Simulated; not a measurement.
# TiC/SiC/TiN: predicting the conductance of a thicker barrier

Set-up. Plane waves with PAW datasets, PBE. Interfaces are relaxed in a short slab (with D3(BJ) where the barrier is layered), set between ideal electrode layers that go on as semi-infinite leads, and the zero-bias conductance G at 300 K comes from T(E) on a typed mesh. The error is the largest of the program's estimates from energy step, mesh, the leads' potential steps and neutrality; its separate bound for narrow resonances between the energies solved isn't counted and can be far larger. The lower electrode is TiC (rock salt 111), the upper TiN (rock salt 111) and the barrier SiC (wurtzite 0001), on a net of side 3.09 Å; d is the distance between the electrodes' last planes.

What is known so far:

| planes in the barrier | d (Å) | G (S/m²) | error (%) | lead step (meV) |
| --- | --- | --- | --- | --- |
| 4 | 7.35 | 2.09e12 | 50 | 39 |
| 8 | 12.41 | 8.01e10 | 49 | 37 |

**Question.** A further run has 12 planes, d = 17.47 Å. Fit G ∝ exp(−βd) to the rows shown and predict its conductance.

A: Through two points, β = ln(2.09e12 / 8.01e10) / (12.41 − 7.35) = 3.26 / 5.06 = 0.644 Å⁻¹. From the last point shown, G = 8.01e10 × exp(−0.644 × 5.06) = 3.07e9 S/m².

Check: The run gave 6.25e9 S/m², with an error estimate of 32 % and a lead step of 36 meV. The prediction is 0.492 times that, too low by a factor of 2. Step by step the slopes are 0.64 and 0.50 Å⁻¹, falling with thickness. How much of this is a real bend and how much error of the rows wasn't traced.

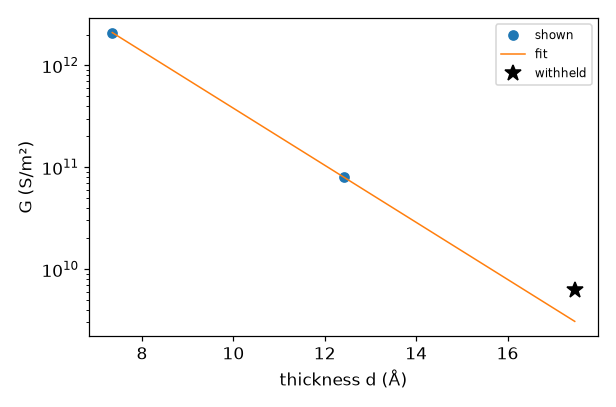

Fit and withheld run.

**Limits.** The interfaces are ideal, one cell wide, strained to a common net and relaxed from one registry with their symmetry kept. PBE's gaps are too small, so true decay constants are likely larger where the Fermi level lies deep in a gap. No spin-orbit coupling, phonons, disorder or image charges enter. The rows shown are chosen by tests on error estimates (under 100 to 120 %), lead steps (under 150 meV, though the program warns over 25), intact interfaces and, for fits, a steady trend in the rows shown; the data set holds 414 series of this kind, and not all pass.

Wall times in the study that this comes from, which may hold more runs than are used here (PBE, cutoff 420 eV), all on 4 threads of Arm Neoverse V1, shared host:

| run | formula | atoms | k-mesh | wall time |
| --- | --- | --- | --- | --- |
| cell relaxation | TiC | 6 | 12×12×4 | 6.3 s |
| relaxation of atoms | Ti2Si2C3N | 16 | 8×8×1 | 36 s |
| SCF and transmission | Ti16Si2C9N7 | 34 | 12×12×1 | 2.7 min |
| SCF and transmission | Ti16Si4C11N7 | 38 | 12×12×1 | 3.4 min |
| SCF and transmission | Ti16Si6C13N7 | 42 | 12×12×1 | 3.7 min |
